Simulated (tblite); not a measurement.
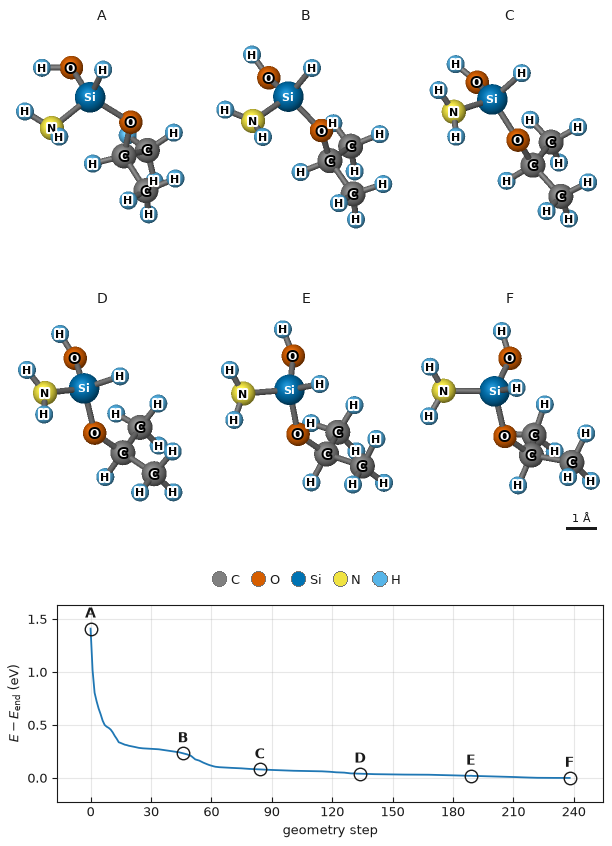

Frames of a relaxation of C₃H₁₁NO₂Si (charge +1, multiplicity 2), marked on the history of the run. A ball-and-stick model, seen from a free direction.

All numbers below come from GFN2-xTB geometry optimisation, gas phase (tblite). 

### What happens along the run?

The atom that moves furthest after the best rigid fit is an H atom (1.86 Å). Largest moves by element: H 1.86 Å, O 1.55 Å, N 0.92 Å, C 0.71 Å, Si 0.40 Å. Some distances before and after: O–Si 1.722 → 1.601 Å, O–Si 1.687 → 1.613 Å, N–Si 1.782 → 1.723 Å, H–N 1.058 → 1.008 Å. Among the angles between lasting bonds that change: C–O–Si 116.8° → 137.6°, Si–O–H 108.6° → 129.2°, O–C–H 116.2° → 103.8°. Among other motions, groups turn about C–O by about 160°, O–Si by about 100°, C–C by about 20°. The energy falls by 1.410 eV in 238 geometry steps. The run took 1.9 s on 1 thread of Arm Neoverse V1, with other jobs on the host. From step 0 to 46: O and H atoms move most (0.56 Å), energy −1.177 eV. From step 46 to 84: an H atom moves most (0.79 Å), energy −0.152 eV. From step 84 to 134: O and H atoms move most (0.71 Å), energy −0.040 eV. From step 134 to 189: H atoms move most (0.73 Å), energy −0.020 eV. From step 189 to 238: an H atom moves most (0.59 Å), energy −0.021 eV.

| step | E − E(0), eV |
| --- | --- |
| 0 | 0.0000 |
| 1 | -0.3930 |
| 2 | -0.6057 |
| 3 | -0.6860 |
| 4 | -0.7545 |
| 5 | -0.8083 |
| 6 | -0.8687 |
| 7 | -0.9093 |
| 8 | -0.9261 |
| 9 | -0.9372 |
| 10 | -0.9533 |
| 22 | -1.1176 |
| 34 | -1.1397 |
| 46 | -1.1775 |
| 58 | -1.2811 |
| 70 | -1.3148 |
| 82 | -1.3276 |
| 94 | -1.3378 |
| 106 | -1.3435 |
| 118 | -1.3508 |
| 130 | -1.3676 |
| 142 | -1.3745 |
| 154 | -1.3781 |
| 166 | -1.3791 |
| 178 | -1.3847 |
| 190 | -1.3908 |
| 202 | -1.3966 |
| 214 | -1.4040 |
| 226 | -1.4093 |
| 238 | -1.4099 |
